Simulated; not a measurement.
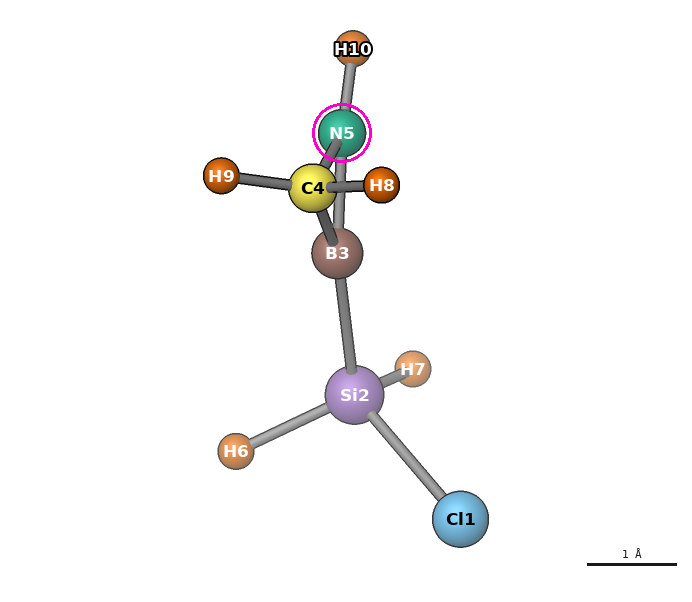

Orthographic view. Distant atoms are faded towards the background colour. The computed structure is the end point of a PBE-D4/def2-SVP optimisation. No frequency run is at hand to confirm it as a minimum.

Question: Name the neighbours of the circled atom.

Answer: The circled atom is N5; it is bonded to B3, C4, H10.

Question: What is the shortest path along bonds from the circled atom to H7?

Answer: N5–B3–Si2–H7, 3 bonds; through space the two are 3.80 Å apart.

Question: Which atom is farthest from the viewer?

Answer: H7, 2.5 Å behind the mean position.

Question: Of C4 and N5, which is nearer the viewer?

Answer: C4; the bond to N5 points away from the viewer, so it looks shorter than its 1.47 Å.

A run of the calculation behind this (10 atoms in its input) took 26 s on 4 threads of Arm Neoverse V1. The host was shared, and the program was a development build.
